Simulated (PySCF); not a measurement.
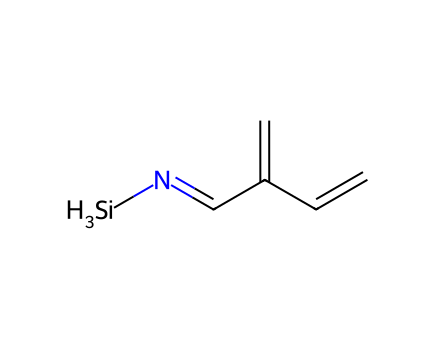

Structural formula above. Computed geometry: GFN2-xTB optimisation. No frequency run is at hand to confirm it as a minimum.

What does the molecule look like in three dimensions?

Formula C₅H₉NSi. As SMILES it reads `C=CC(=C)/C=N/[SiH3]`. It has no ring. Among its groups: alkene, imine, Si–H bond, Si–N bond. This geometry has C1 symmetry. Coordination: 5 C trigonal planar; 1 N bent; 1 Si tetrahedral.

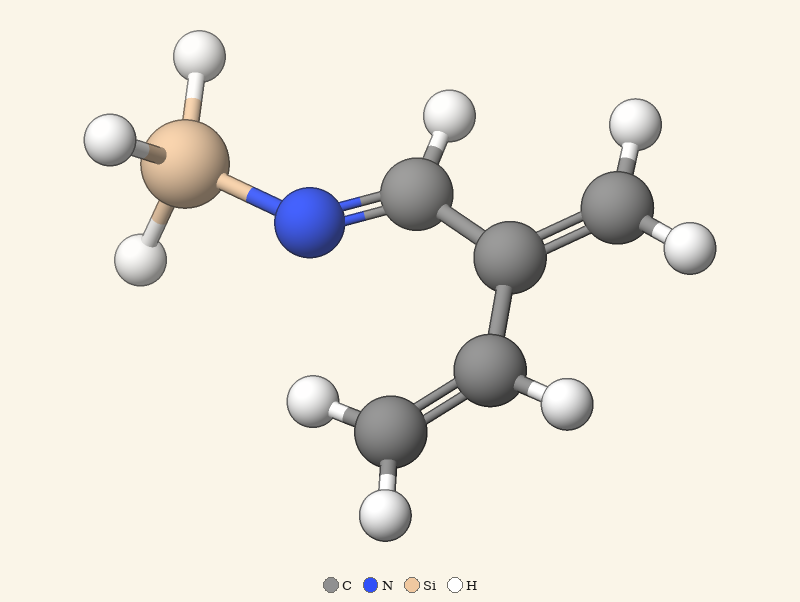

Time and hardware: the TDDFT CAM-B3LYP/def2-SVPD run behind this (16 atoms in its input) took 48 s of wall time on one thread (processor not recorded).
